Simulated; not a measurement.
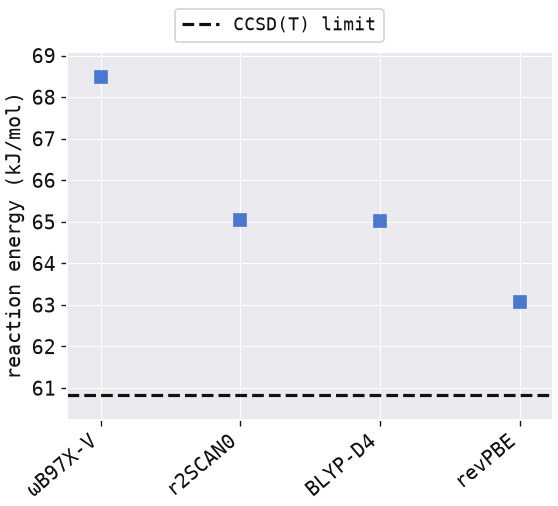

Electronic reaction energy of ZrClF₃ ([F][Zr]([F])([F])[Cl]) + H₂Se ([SeH2]) → ZrHSeF₃ ([F][Zr]([F])([F])[SeH]) + HCl (Cl) (SMILES in brackets) at several levels (functionals in def2-TZVPP unless a basis is named), isolated molecules at PBE0-D4 triple-zeta geometries, minima by their frequencies, no zero-point or thermal terms. The line is frozen-core CCSD(T) at the basis limit (MP2 extrapolated from triple and quadruple zeta, plus CCSD(T) less MP2 in a smaller set). No dispersion term is added to r2SCAN0 and revPBE. Core potentials past Kr.

### Which level comes closest to the line (CCSD(T) limit), and which misses most?

Closest revPBE (63.1 kJ/mol), against 60.8 kJ/mol; farthest ωB97X-V (68.5 kJ/mol).

### Give the values.

| level | kJ/mol | less CCSD(T) limit |
| --- | --- | --- |
| ωB97X-V | 68.5 | 7.6 |
| r2SCAN0 | 65.0 | 4.2 |
| BLYP-D4 | 65.0 | 4.2 |
| revPBE | 63.1 | 2.2 |
| CCSD(T) limit | 60.8 | 0.0 |

Caveats: no scalar relativity up to krypton; outer-core shells are correlated without core-valence functions, which makes the correlated values less sure.
